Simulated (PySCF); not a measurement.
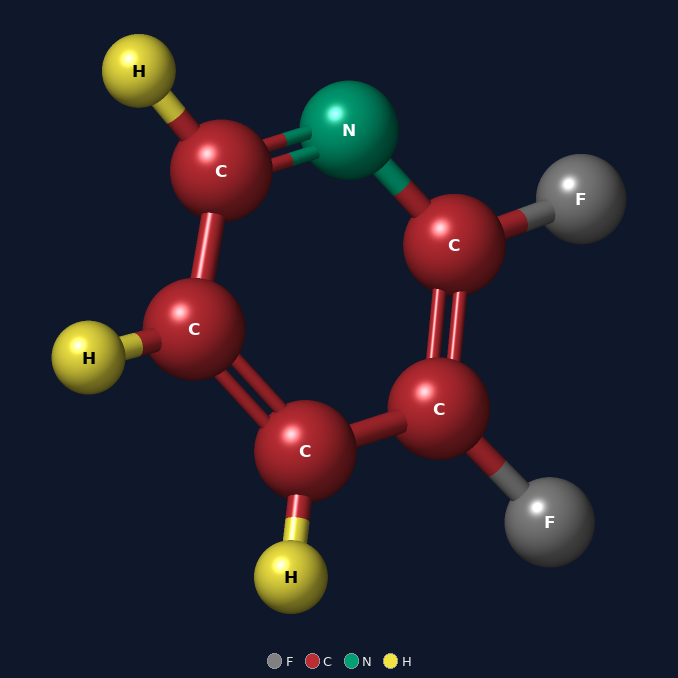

The computed structure is the end point of a GFN2-xTB optimisation. No frequency run is at hand to confirm it as a minimum. Properties computed with CAM-B3LYP/def2-SVPD, gas phase (PySCF 2.14.0). Excitations: vertical, linear response.

Question: Estimate the LUMO energy (Kohn–Sham orbital).

Answer: −0.29 eV.

Question: What is the dipole moment?

Answer: 3.68 D.

Question: What is the brightest of the 8 lowest singlets?

Answer: 7.46 eV.

Question: Give the mean static polarisability at this level.

Answer: 62.4 bohr³.

Timing: the TDDFT CAM-B3LYP/def2-SVPD run behind this (11 atoms in its input) took 36 s (wall time) on one thread (processor not recorded).
